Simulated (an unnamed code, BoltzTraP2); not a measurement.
**Sr2SeO (invented, started as CuAu-ordered zincblende): deformation potentials from strained cells**

What does a small strain do to the gap and valleys of Sr2SeO (invented, started as CuAu-ordered zincblende)? The cell was relaxed beforehand at this level; its volume lies 32.1 % under that of the starting entry.

Method: DFT LDA, scalar-relativistic, plane waves, PAW, in the unnamed code.

**1. Set-up**

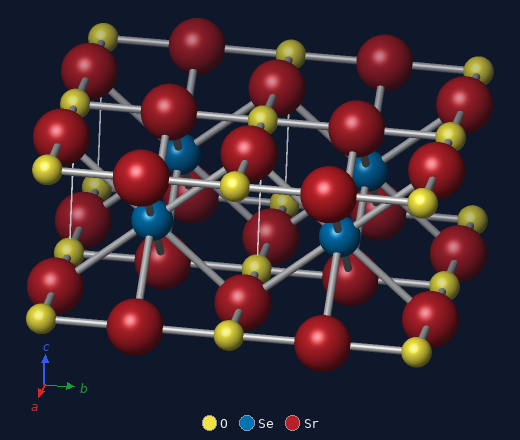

Start, viewed slightly off an axis; oxygen yellow, selenium blue, strontium red. 2×2×1 cells are drawn. Some periodic images of atoms are drawn too.

**2. Tighter thresholds**

The runs that follow take small differences, which need a base closer to rest than an ordinary relaxation gives.

input.yaml

```yaml
crystal:
  lattice:
    - [4.8314767782, 0.0, 0.0]
    - [0.0, 4.8314767782, 0.0]
    - [0.0, 0.0, 4.0602293591]
  atoms:
    - { symbol: O, position: [0.0, 0.0, 0.0] }
    - { symbol: Se, position: [0.5, 0.5, 0.5] }
    - { symbol: Sr, position: [0.0, 0.5, 0.001549228] }
    - { symbol: Sr, position: [0.5, 0.0, 0.998450772] }
kpoints:
  mp_grid: { grid: [6, 6, 8] }
hamiltonian:
  xc: lda
scf:
  occupations: { method: fixed }
output:
  forces: true
  stress: true
  eigenvalues: true
  write_density: true
  write_potential: true
  elf: true
  volumetric_format: npy
relax:
  adjacent_minimum: "off"
  f_tol: 0.001
  max_steps: 60
  cell: { stress_tol: 0.01 }
```

Launch:

```
dft run input.yaml --threads 2 --pin off --max-ram 5120MiB --backend cpu --events-out ev --progress --plain --runs-dir out
```

Numbers of over 12 decimals in the logs are rounded to 6 here.

The log of the run:

```text
Engine: dft, x86_64-unknown-linux-gnu
Pseudopotentials: kind: paw
Pseudopotential: O, paw, valence charge 6, recommended cutoff 420 eV (normal), O.paw
Pseudopotential: Se, paw, valence charge 16, recommended cutoff 420 eV (normal), Se.paw
Pseudopotential: Sr, paw, valence charge 10, recommended cutoff 420 eV (normal), Sr.paw
Functional definition: SPW92
  exchange = slater_x
  correlation = pw_c
[...]
F+E_penalty+E_count = -12833.61747145 eV   max|allowed force component| = 1.810e-5 eV/Å   (the final SCF, on the basis selected at the relaxed cell)
  cell:  # Å, volume = 94.7585 Å³
    - [4.832706, 0, 1.9903633945382267e-19]
    - [0, 4.832706, 0]
    - [1.6726421880460327e-19, 0, 4.057302]
  atoms:
    - { symbol: O, position: [0, 0, 0] }
    - { symbol: Se, position: [0.5, 0.5, 0.5] }
    - { symbol: Sr, position: [0, 0.5, -6.992904260324474e-5] }
    - { symbol: Sr, position: [0.5, 0, 1.000070] }
[key lines of the parts left out:]
SCF converged after 5 iterations
Free energy (F): -12833.617471 eV
Fermi energy:    7.073540 eV
P = ⅓ Tr σ = 0.0064 GPa (0.064 kbar)
```

It took 27 s on 2 threads of Intel Xeon Platinum 8559C (Emerald Rapids), shared host; peak memory 0.47 GiB.

Relaxation path:

| step | energy less that of the first step (eV) | largest force component (eV/Å) | pressure (GPa) | volume (Å³) |
| --- | --- | --- | --- | --- |
| 1 | 0.0000 | 0.0003 | 0.02 | 94.78 |
| 2 | 0.0000 | 0.0004 | -0.02 | 94.78 |
| 3 | 0.0000 | 0.0004 | 0.00 | 94.77 |
| 4 | 0.0000 | 0.0004 | 0.00 | 94.77 |
| 5 | 0.0000 | 0.0001 | 0.00 | 94.77 |
| 6 | 0.0000 | 0.0000 | 0.01 | 94.76 |
| 7* | 0.0000 | 0.0000 | 0.01 | 94.76 |

Relaxation steps marked * repeat the geometry before them on a plane-wave basis chosen anew for their cell, so energy and pressure can jump there.

The run keeps the 8 symmetry operations that it works with, so distortions that break them were not tested.

| cell as run | before | after | change |
| --- | --- | --- | --- |
| a (Å) | 4.831 | 4.833 | +0.0 % |
| b (Å) | 4.831 | 4.833 | +0.0 % |
| c (Å) | 4.060 | 4.057 | -0.1 % |
| volume (Å³/atom) | 23.69 | 23.69 | -0.0 % |

The relaxed structure:

```xyz
4
Lattice="4.8327 0.0000 0.0000 0.0000 4.8327 0.0000 0.0000 0.0000 4.0573" Properties=species:S:1:pos:R:3 pbc="T T T"
O     0.0000    0.0000    0.0000
Se    2.4164    2.4164    2.0287
Sr    0.0000    2.4164   -0.0003
Sr    2.4164    0.0000    4.0576
```

Numbers from this step:

- free energy: -12833.6175 eV
- pressure: 0.006351 GPa
- energy per atom: -3208.4044 eV
- volume per atom: 23.69 Å³
- VBM k: 0, 0, 0
- CBM k: 0, 0, 0
- gap on the ground-state mesh: 1.595 eV
- direct gap on the ground-state mesh: 1.595 eV

The cell shrank by 0.0 % in volume. First to last step the energy falls by 0.000 eV, across changes of basis; the largest move, 0.007 Å, is that of Sr4 and 1 other atom alike.

**3. Effective masses**

The curvature is taken from levels at small steps around each extremum, in 13 directions and at two step lengths.

input.yaml

```yaml
crystal:
  lattice:
    - [4.8327060854, 0.0, 0.0]
    - [0.0, 4.8327060854, 0.0]
    - [0.0, 0.0, 4.0573022502]
  atoms:
    - { symbol: O, position: [0.0, 0.0, 0.0] }
    - { symbol: Se, position: [0.5, 0.5, 0.5] }
    - { symbol: Sr, position: [0.0, 0.5, -6.9929e-05] }
    - { symbol: Sr, position: [0.5, 0.0, 1.000069929] }
kpoints:
  mp_grid: { grid: [6, 6, 8] }
hamiltonian:
  xc: lda
scf:
  occupations: { method: gaussian, width: 0.01 }
  n_extra_bands: 10
output:
  eigenvalues: true
  eigenstates:
    kpoints:
      - [0.0, 0.0, 0.0]
      - [0.006153192, 0.0, 0.0]
      - [0.0, 0.006153192, 0.0]
      - [0.0, 0.0, 0.005165918]
      - [0.004350964, 0.004350964, 0.0]
      - [0.004350964, -0.004350964, 0.0]
      - [0.004350964, 0.0, 0.003652855]
      - [0.004350964, 0.0, -0.003652855]
      [... 151 more points cut here ...]
checkpoint:
  read: start.run
  write: ck
  compress: false
  write_wavefunctions: false
  write_every: 100000
```

The log of the run:

```text
[...]
Crystal: 4 atoms, lattice volume = 94.758 Å³
Basis set: ecut = 420 eV, 1865 PW (Γ)
Bands: 31, of which v1, the nominal top of the filled ones, is band 21 counted from 1 (20 counted from 0)
Symmetry: 8 space group operations
[...]
k-points: 50 of 288 (time reversal used)
[...]
--- Band table (eV; the first three rows and the last of 50) ---
  k-point 0: bands = [... 17 lower, 6.4138, 6.9934, 7.0735, 7.0735, 8.6687, 9.8450, 9.9273, 10.3561, ... 6 higher]
  k-point 1: bands = [... 17 lower, 5.8647, 6.8234, 7.0574, 7.0574, 9.1931, 9.9893, 10.5897, 10.6672, ... 6 higher]
  k-point 2: bands = [... 17 lower, 5.5537, 6.5661, 7.0390, 7.0390, 10.1504, 10.2294, 11.5657, 12.0805, ... 6 higher]
  k-point 49: bands = [... 17 lower, 5.2081, 5.5147, 5.8278, 5.8278, 10.5518, 10.5518, 11.6967, 12.6665, ... 6 higher]
[key lines of the parts left out:]
SCF converged after 3 iterations
Free energy (F): -12833.617471 eV
Fermi energy:    7.871143 eV
```

The job ended after 17 s (2 threads; peak memory 0.54 GiB; 34 s of CPU time).

Numbers from this step:

- gap: 1.595 eV
- least direct gap at the extrema: 1.595 eV

Principal masses from central differences at 0.008 and 0.03 1/Å; none where several bands meet, where no mass tensor could be fitted or where the gap at the point is too small for a parabola. Band extrema:

| band | point | k1 | k2 | k3 | valleys in the zone | degeneracy | E - E_VBM (eV) | direct gap there (eV) | m1 (m_e) | m2 (m_e) | m3 (m_e) | DOS mass of one valley (m_e) | conductivity mass (m_e) | non-parabolicity (1/eV) |
| --- | --- | --- | --- | --- | --- | --- | --- | --- | --- | --- | --- | --- | --- | --- |
| conduction | Γ | 0 | 0 | 0 | 1 | 1 | 1.595 | 1.595 | 0.199 | 0.608 | 0.608 | 0.419 | 0.361 | - |
| valence | Γ | 0 | 0 | 0 | 1 | 2 | 0 | 1.595 | - | - | - | - | - | - |
| valence | Z | 0 | 0 | -0.5 | 1 | 2 | -0.0384 | 3.379 | - | - | - | - | - | - |

The refined gap is 1.595 eV, within a few meV of the value on the ground-state mesh.

**4. Strained cell: uniform, +0.5 %**

Uniform scaling of the cell gives the volume potentials and the stiffness against it.

The cell differs from the one that the last finished run ended in (a 4.833 → 4.857 Å, b 4.833 → 4.857 Å, c 4.057 → 4.078 Å).

input.yaml

```yaml
crystal:
  lattice:
    - [4.8568696159, 0.0, 0.0]
    - [0.0, 4.8568696159, 0.0]
    - [0.0, 0.0, 4.0775887615]
  atoms:
    - { symbol: O, position: [0.0, 0.0, 0.0] }
    - { symbol: Se, position: [0.5, 0.5, 0.5] }
    - { symbol: Sr, position: [0.0, 0.5, -6.9929e-05] }
    - { symbol: Sr, position: [0.5, 0.0, 1.000069929] }
kpoints:
  mp_grid: { grid: [6, 6, 6] }
hamiltonian:
  xc: lda
scf:
  occupations: { method: gaussian, width: 0.01 }
  n_extra_bands: 8
output:
  forces: true
  stress: true
  eigenvalues: true
  eigenstates: { kpoints: [[0.0, 0.0, 0.0], [0.0, 0.0, 0.0]] }
  write_potential: true
  volumetric_format: npy
relax:
  adjacent_minimum: "off"
  f_tol: 0.002
  max_steps: 30
```

The log of the run:

```text
[...]
--- Relaxed structure (2 steps of the walk, 2 accepted, 0 SCFs on fresh bases) ---
  F+E_penalty+E_count = -12833.61284281 eV   max|allowed force component| = 1.321e-5 eV/Å
  atoms:
    - { symbol: O, position: [0.0, 0.0, 0.0] }
    - { symbol: Se, position: [0.5, 0.5, 0.500000] }
    - { symbol: Sr, position: [0.0, 0.5, -6.992899999999999e-5] }
    - { symbol: Sr, position: [0.5, 0.0, 1.000070] }
[key lines of the parts left out:]
SCF converged after 3 iterations
Free energy (F): -12833.612843 eV
Fermi energy:    7.717844 eV
P = ⅓ Tr σ = -0.9069 GPa (-9.069 kbar)
```

Elapsed: 6.4 s, on 2 threads; peak memory 0.46 GiB.

Hardly anything moved in the relaxation; the energy changed by under 0.2 meV an atom.

From the run's Fermi level; bands 1 to 21 are filled. Levels at the listed points:

| k1 | k2 | k3 | band 19 (eV) | band 20 (eV) | band 21 (eV) | band 22 (eV) | band 23 (eV) | band 24 (eV) |
| --- | --- | --- | --- | --- | --- | --- | --- | --- |
| 0 | 0 | 0 | -0.8693 | -0.8177 | -0.8177 | 0.8177 | 1.883 | 2.057 |
| 0 | 0 | 0 | -0.8693 | -0.8177 | -0.8177 | 0.8177 | 1.883 | 2.057 |

The pressure is -0.91 GPa.

**5. Strained cell: uniform, -0.5 %**

The opposite sign, so that central differences cancel the even orders.

The cell differs from the one that the last finished run ended in (a 4.857 → 4.809 Å, b 4.857 → 4.809 Å, c 4.078 → 4.037 Å).

input.yaml: that of step 4 with these lines changed.

```diff
@@ -2,5 +2,5 @@
   lattice:
-    - [4.8568696159, 0.0, 0.0]
-    - [0.0, 4.8568696159, 0.0]
-    - [0.0, 0.0, 4.0775887615]
+    - [4.808542555, 0.0, 0.0]
+    - [0.0, 4.808542555, 0.0]
+    - [0.0, 0.0, 4.037015739]
   atoms:
```

The log of the run:

```text
[...]
Crystal: 4 atoms, lattice volume = 93.344 Å³
Basis set: ecut = 420 eV, 1833 PW (Γ)
Bands: 29, of which v1, the nominal top of the filled ones, is band 21 counted from 1 (20 counted from 0)
Symmetry: 8 space group operations
[...]
k-points: 40 of 216 (time reversal used)
[...]
--- Relaxed structure (2 steps of the walk, 2 accepted, 0 SCFs on fresh bases) ---
  F+E_penalty+E_count = -12833.61252332 eV   max|allowed force component| = 2.075e-5 eV/Å
  atoms:
    - { symbol: O, position: [0.0, 0.0, 0.0] }
    - { symbol: Se, position: [0.5, 0.5, 0.5] }
    - { symbol: Sr, position: [0.0, 0.5, -6.992900000000001e-5] }
    - { symbol: Sr, position: [0.5, 0.0, 1.000069929] }
[key lines of the parts left out:]
SCF converged after 3 iterations
Free energy (F): -12833.612523 eV
Fermi energy:    8.027716 eV
P = ⅓ Tr σ = 0.9917 GPa (9.917 kbar)
```

Wall time 7.1 s (2 threads); peak memory 0.44 GiB.

No atom moved by 0.005 Å in the relaxation.

From the run's Fermi level; bands 1 to 21 are filled. Levels at the listed points:

| k1 | k2 | k3 | band 19 (eV) | band 20 (eV) | band 21 (eV) | band 22 (eV) | band 23 (eV) | band 24 (eV) |
| --- | --- | --- | --- | --- | --- | --- | --- | --- |
| 0 | 0 | 0 | -0.8864 | -0.7765 | -0.7765 | 0.7764 | 2.054 | 2.067 |
| 0 | 0 | 0 | -0.8864 | -0.7765 | -0.7765 | 0.7764 | 2.054 | 2.067 |

The pressure is 0.99 GPa.

**6. Strained cell: along x, +0.5 %**

A stretch along x gives the potentials and stresses for that axis.

The cell differs from the one that the last finished run ended in (a 4.809 → 4.857 Å, b 4.809 → 4.833 Å, c 4.037 → 4.057 Å).

input.yaml: that of step 5 with these lines changed.

```diff
@@ -2,5 +2,5 @@
   lattice:
-    - [4.808542555, 0.0, 0.0]
-    - [0.0, 4.808542555, 0.0]
-    - [0.0, 0.0, 4.037015739]
+    - [4.8568696159, 0.0, 0.0]
+    - [0.0, 4.8327060854, 0.0]
+    - [0.0, 0.0, 4.0573022502]
   atoms:
```

The log of the run:

```text
[...]
Crystal: 4 atoms, lattice volume = 95.232 Å³
Basis set: ecut = 420 eV, 1869 PW (Γ)
Bands: 29, of which v1, the nominal top of the filled ones, is band 21 counted from 1 (20 counted from 0)
Symmetry: 4 space group operations
[...]
k-points: 64 of 216 (time reversal used)
[...]
k-point 63: bands = [... 17 lower, 5.1488, 5.4841, 5.7730, 5.7749, 10.4572, 10.5226, 11.6298, 12.5858, ... 4 higher]
--- Relaxed structure (2 steps of the walk, 2 accepted, 0 SCFs on fresh bases) ---
  F+E_penalty+E_count = -12833.61582272 eV   max|allowed force component| = 4.406e-5 eV/Å
  atoms:
    - { symbol: O, position: [0.0, 0.0, 0.0] }
    - { symbol: Se, position: [0.5, 0.500000, 0.5] }
    - { symbol: Sr, position: [0.0, 0.500000, -6.9929e-5] }
    - { symbol: Sr, position: [0.5, 0.0, 1.000069929] }
[key lines of the parts left out:]
SCF converged after 2 iterations
Free energy (F): -12833.615823 eV
Fermi energy:    7.830916 eV
P = ⅓ Tr σ = -0.3561 GPa (-3.561 kbar)
```

Run time: 9.2 s. Hardware: 2 threads; peak memory 0.48 GiB; 18 s of CPU time.

Hardly anything moved in the relaxation; the energy changed by under 0.2 meV an atom.

From the run's Fermi level; bands 1 to 21 are filled. Levels at the listed points:

| k1 | k2 | k3 | band 19 (eV) | band 20 (eV) | band 21 (eV) | band 22 (eV) | band 23 (eV) | band 24 (eV) |
| --- | --- | --- | --- | --- | --- | --- | --- | --- |
| 0 | 0 | 0 | -0.8765 | -0.83 | -0.798 | 0.798 | 1.938 | 2.045 |
| 0 | 0 | 0 | -0.8765 | -0.83 | -0.798 | 0.798 | 1.938 | 2.045 |

**7. Strained cell: along x, -0.5 %**

The opposite sign, so that central differences cancel the even orders.

The cell differs from the one that the last finished run ended in (a 4.857 → 4.809 Å).

input.yaml: that of step 6 with these lines changed.

```diff
@@ -2,3 +2,3 @@
   lattice:
-    - [4.8568696159, 0.0, 0.0]
+    - [4.808542555, 0.0, 0.0]
     - [0.0, 4.8327060854, 0.0]
```

The log of the run:

```text
[...]
Crystal: 4 atoms, lattice volume = 94.285 Å³
Basis set: ecut = 420 eV, 1857 PW (Γ)
Bands: 29, of which v1, the nominal top of the filled ones, is band 21 counted from 1 (20 counted from 0)
Symmetry: 4 space group operations
[...]
k-points: 64 of 216 (time reversal used)
[...]
k-point 63: bands = [... 17 lower, 5.2692, 5.5452, 5.8823, 5.8841, 10.5808, 10.6477, 11.7635, 12.7470, ... 4 higher]
--- Relaxed structure (2 steps of the walk, 2 accepted, 0 SCFs on fresh bases) ---
  F+E_penalty+E_count = -12833.61574929 eV   max|allowed force component| = 3.455e-5 eV/Å
  atoms:
    - { symbol: O, position: [0.0, 0.0, 0.0] }
    - { symbol: Se, position: [0.5, 0.5, 0.5] }
    - { symbol: Sr, position: [0.0, 0.5, -6.9929e-5] }
    - { symbol: Sr, position: [0.5, 0.0, 1.000069929] }
[key lines of the parts left out:]
SCF converged after 4 iterations
Free energy (F): -12833.615749 eV
Fermi energy:    7.928357 eV
P = ⅓ Tr σ = 0.3897 GPa (3.897 kbar)
```

Run time: 9.9 s. Hardware: 2 threads; peak memory 0.49 GiB.

No atom moved by 0.005 Å in the relaxation.

From the run's Fermi level; bands 1 to 21 are filled. Levels at the listed points:

| k1 | k2 | k3 | band 19 (eV) | band 20 (eV) | band 21 (eV) | band 22 (eV) | band 23 (eV) | band 24 (eV) |
| --- | --- | --- | --- | --- | --- | --- | --- | --- |
| 0 | 0 | 0 | -0.8955 | -0.8138 | -0.7802 | 0.7802 | 1.992 | 2.051 |
| 0 | 0 | 0 | -0.8955 | -0.8138 | -0.7802 | 0.7802 | 1.992 | 2.051 |

(Part 1 of 2 ends here.)

[Launcher and loader lines and one remark on files are left out of these logs.]

[Logs are printed without paths, hosts, clocks, repeated set-up lines and the standing remarks that a program may print on its own settings, such as how far it seeks lower states.]

[Hosts, paths, dates, database ids (printed as entryN), source tags and the programs' standing remarks are cut or masked in the printed files.]
